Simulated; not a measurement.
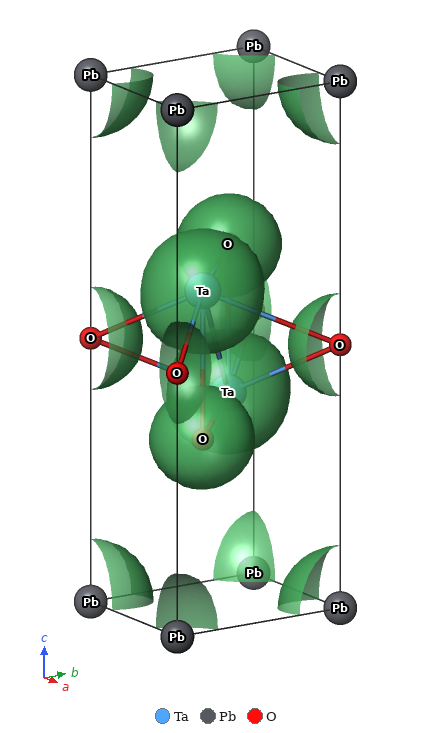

The picture shows: Ta2PbO3. Isosurface of the valence charge density (pseudo) at 1 e/Å³ (green), seen slightly off an axis. Sticks mark near contacts.

Space group P-3m1; a cell that goes back to a database of computed crystals (as listed there, or changed since), not necessarily the ambient phase; a generated structure, not necessarily the stable one.

The calculation used DFT PBE, scalar-relativistic, plane waves, PAW.

Core electrons are frozen (PAW), and the valence fields are smoothed inside the atomic spheres.

Which contacts does the surface bridge?

Answer. At this value the density breaks into separate islands; it holds about 65 % of the electrons treated as valence (semicore included). It bridges none of the near contacts. It is pinched off along the shortest Ta–O (2.14 Å), Ta–Ta (2.76 Å), Pb–O (3.32 Å) and Ta–O (2.29 Å) contacts. On the grid the lowest density along these lines, outside the cores, is 0.58 e/Å³ (Ta–O, 2.14 Å), 0.42 e/Å³ (Ta–Ta, 2.76 Å), 0.08 e/Å³ (Pb–O, 3.32 Å) and 0.4 e/Å³ (Ta–O, 2.29 Å).

Time and hardware: a run of the PBE cell relaxation behind this (6 atoms in its input) took 29 s (wall time) on one thread of AMD EPYC 9R45 (Zen 5), with a peak memory of 0.52 GiB. The host was shared, and the program was a development build.
